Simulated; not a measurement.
Run report: KCd2P2, phonon calculation

The run: phonon calculation of KCd2P2 (P-3m1, 5 atoms in the cell). Method and program: DFT PBE, scalar-relativistic, plane waves, PAW.

The structure was made by a generator, so it may or may not be a known phase. The run did not end well. Figures and captions count atoms from 1; the log counts them from 0 in places.

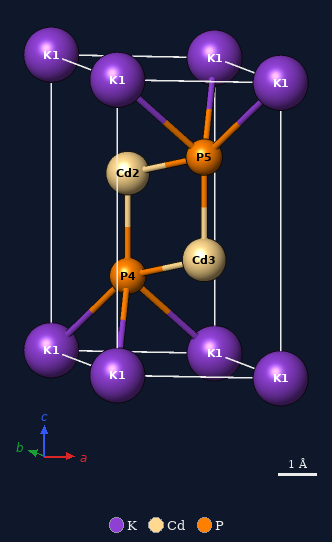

**Figure 1.** The input geometry (ball-and-stick view of the cell of the calculation, seen slightly off an axis; atoms are numbered from 1 in the order of the input). An atom can appear more than once, as a periodic image.

## The input
```yaml
crystal:
  lattice:
    - [4.3731710428, -2.9e-08, 0.0]
    - [-2.1865854963, 3.7872772326, 0.0]
    - [0.0, 0.0, 7.9820111834]
  atoms:
    - { symbol: K, position: [0.0, 0.0, 0.0] }
    - { symbol: Cd, position: [0.3333333333, 0.6666666667, 0.6307116839] }
    - { symbol: Cd, position: [0.6666666667, 0.3333333333, 0.3692883161] }
    - { symbol: P, position: [0.3333333333, 0.6666666667, 0.2832632424] }
    - { symbol: P, position: [0.6666666667, 0.3333333333, 0.7167367576] }
basis:
  ecutwfc: 420
kpoints:
  mp_grid: { grid: [12, 12, 6] }
hamiltonian:
  xc: pbe
scf:
  occupations: { method: fermi_dirac, width: 0.15 }
output:
  eigenvalues: true
phonons:
  method: dfpt
  eigenvectors: true
  qmesh: [2, 2, 1]
  temperatures: { t_max: 1000, t_step: 100 }
  qpath:
    path:
      - [[0.0, 0.0, 0.0], [0.5, 0.0, 0.0], [0.33333333, 0.33333333, 0.0], [0.0, 0.0, 0.0], [0.0, 0.0, 0.5], [0.5, 0.0, 0.5], [0.33333333, 0.33333333, 0.5], [0.0, 0.0, 0.5]]
      - [[0.5, 0.0, 0.5], [0.5, 0.0, 0.0]]
      - [[0.33333333, 0.33333333, 0.5], [0.33333333, 0.33333333, 0.0]]
    npoints: 8
```

Run as:
```bash
dft run input.yaml --threads 1 --pin off --max-ram 3072MiB --backend cpu --events-out ev --progress --plain --runs-dir out
```

## What the program printed
```
band count auto-derived: 37 (N_el = 59.0; filled up to band 30; 36 by the electrons, moments and atoms)
Engine: dft, x86_64-unknown-linux-gnu
Pseudopotentials: kind: paw
Pseudopotential: K, paw, valence charge 9, recommended cutoff 420 eV (normal), K.paw
Pseudopotential: Cd, paw, valence charge 20, recommended cutoff 420 eV (normal), Cd.paw
Pseudopotential: P, paw, valence charge 5, recommended cutoff 420 eV (normal), P.paw
Functional definition: PBE
  parameter kappa = 0.804
  parameter beta = 0.06672455060314922
  exchange = pbe_x(kappa = kappa, mu = beta*pi^2/3)
  correlation = pbe_c(beta = beta)
Crystal: 5 atoms, lattice volume = 132.201 Å³
Basis set: ecut = 420 eV, 2625 PW (Γ), exchange–correlation on 60×60×108 points (8 copies of the dense FFT grid, shifted against one another)
Bands: 37, of which v1, the nominal top of the filled ones, is band 30 counted from 1 (29 counted from 0)
Symmetry: 12 space group operations
k-points: 100 of 864
Non-local potential: K, projectors of the file, l = 0: 3, l = 1: 2, l = 2: 2
Non-local potential: Cd, projectors of the file, l = 0: 3, l = 1: 2, l = 2: 2, l = 3: 1
Non-local potential: P, projectors of the file, l = 0: 2, l = 1: 2, l = 2: 2
PAW form: soft (Blöchl's): semilocal exchange-correlation on the pseudo side does not see the compensation charge
PAW one-centre angular grid: K, 110 points (default); XC on 64 Gauss nodes
PAW one-centre angular grid: Cd, 590 points (default); XC on 64 Gauss nodes
PAW one-centre angular grid: P, 110 points (default); XC on 64 Gauss nodes
Initial density: superposition of atomic densities (neutral atoms: chi_scale 0, normalization atom), corrected by the library's trained network
Initial wavefunctions: pseudopotential atomic-orbital guess
Functional: x = pbe(κ = 0.804, μ = 0.2195149727645171), c = pbe(β = 0.06672455060314922)
SCF iter   1: F=—  HF=-19559.094054 eV  |F-HF|=—  |Δ(HF+E_count)|=         —  Δρ=1.97e-3  dr2=1.12e-2  ethr=1.77e-3  ⟨swp⟩=8.3  Hψ=16788  notcnv=0
preconditioner: auto → LDOS  [metal: Δε(μ)=0.011 eV  Ē_g=11.635 eV  σ=0.150 eV  W_gap=0.02  n_scr=36 (ndim 8)  ℏωp=20.7 eV  f_vac=0.083  D(μ)=3.00/eV (n_scr^D=22)  β→1.0]
SCF iter   2: F=—  HF=-19559.091735 eV  |F-HF|=—  |Δ(HF+E_count)|=   2.32e-3  Δρ=1.57e-3  dr2=5.77e-3  ethr=1.90e-5  ⟨swp⟩=3.0  Hψ=6681  notcnv=0
SCF iter   3: F=—  HF=-19559.090511 eV  |F-HF|=—  |Δ(HF+E_count)|=   1.22e-3  Δρ=4.34e-4  dr2=4.01e-4  ethr=9.77e-6  ⟨swp⟩=2.0  Hψ=5461  notcnv=0
SCF iter   4: F=—  HF=-19559.090460 eV  |F-HF|=—  |Δ(HF+E_count)|=   5.05e-5  Δρ=1.03e-4  dr2=4.09e-5  ethr=6.79e-7  ⟨swp⟩=2.1  Hψ=5466  notcnv=0
SCF iter   5: F=—  HF=-19559.090463 eV  |F-HF|=—  |Δ(HF+E_count)|=   2.81e-6  Δρ=3.48e-5  dr2=1.37e-6  ethr=6.93e-8  ⟨swp⟩=2.3  Hψ=4885  notcnv=0
SCF iter   6: F=—  HF=-19559.090462 eV  |F-HF|=—  |Δ(HF+E_count)|=   6.68e-7  Δρ=1.21e-5  dr2=2.15e-7  ethr=2.32e-9  ⟨swp⟩=2.6  Hψ=6527  notcnv=0
SCF iter   7: F=—  HF=-19559.090462 eV  |F-HF|=—  |Δ(HF+E_count)|=   9.32e-8  Δρ=3.01e-6  dr2=2.42e-8  ethr=3.64e-10  ⟨swp⟩=2.1  Hψ=5608  notcnv=0
SCF iter   8: F=—  HF=-19559.090462 eV  |F-HF|=—  |Δ(HF+E_count)|=   9.01e-9  Δρ=1.07e-6  dr2=1.56e-9  ethr=4.11e-11  ⟨swp⟩=2.7  Hψ=6644  notcnv=0
SCF iter   9: F=—  HF=-19559.090462 eV  |F-HF|=—  |Δ(HF+E_count)|=  6.37e-10  Δρ=2.22e-7  dr2=7.44e-11  ethr=2.65e-12  ⟨swp⟩=2.2  Hψ=6147  notcnv=0
SCF iter  10: F=-19559.090462 eV  HF=-19559.090462 eV  |F-HF|=7.28e-12  |Δ(HF+E_count)|=  3.27e-11  Δρ=3.51e-8  dr2=1.74e-12  ethr=1.00e-12  ⟨swp⟩=9.8  Hψ=19091  notcnv=0
SCF 1 converged in 10 iterations: F = -19559.090462 eV  dr2 = 1.74e-12
  greatest PAW one-centre occupation: 1.000 electrons in one spin orbital (limit 2), on the Cd atom at site 2 (counted from 0), in its partial waves of l = 0
```

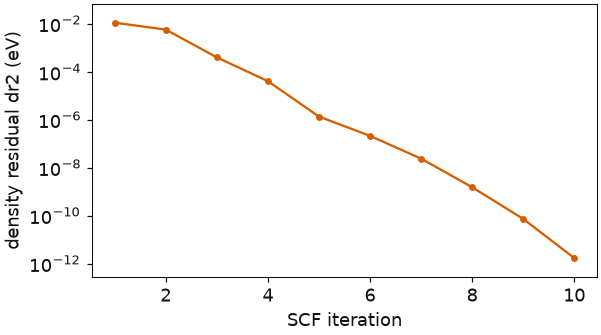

**Figure 2.** Convergence of the self-consistent field: density residual dr2 against the SCF iteration. The run ended after 10 iterations.

```
phonons: the bands overlap, so this run is a metal and interpolates without the dipole-dipole term. If the crystal is really an insulator or semiconductor, its LO-TO splitting is missing
NSCF: frozen V_eff on 100 k-points
NSCF: frozen V_eff on 242 k-points
DFPT response loops at q = (0, 0, 0) (fractional): preconditioner auto → Kerker (q_TF=auto, 2.385 Å⁻¹) (partly filled bands, converged f_vac=0.082); β = 1.00, the filter's whole step (`scf.mixing.beta` (0.50) is not read by the response loops under this deck's `scf.mixing.preconditioner`; to damp them name `kerker` or `kerker_dos`, under which they read `scf.mixing.beta`, and type it under 1.00, their step now; both keys bind the ground state too); Broyden in place of MSR1
NSCF: frozen V_eff on 484 k-points
DFPT response loops at q = (0, -0.5, 0) (fractional): mixed as the last ones told, above
phonons.qmesh, q = [0.0000, -0.5000, 0.0000]: its response loops start from zero, take more passes and end by a threshold: the memory limit or budget leaves too little room for the subspace of the ground state's own states beside the solves, or none could be made (phonons.method)
```

## What the run reported

```tsv
quantity	value
outcome	stopped at the time limit
space group (tolerance 0.01 Å)	P-3m1 (164)
hardware	1 thread of Intel Xeon @ 2.90GHz (Ice Lake), 64 GiB of memory available, shared host
wall time	29 min
peak memory	2.1 GiB
```

## What went wrong

The run was cut off by its time limit, so the output is incomplete. Results for this metal are sensitive to the k-point mesh.
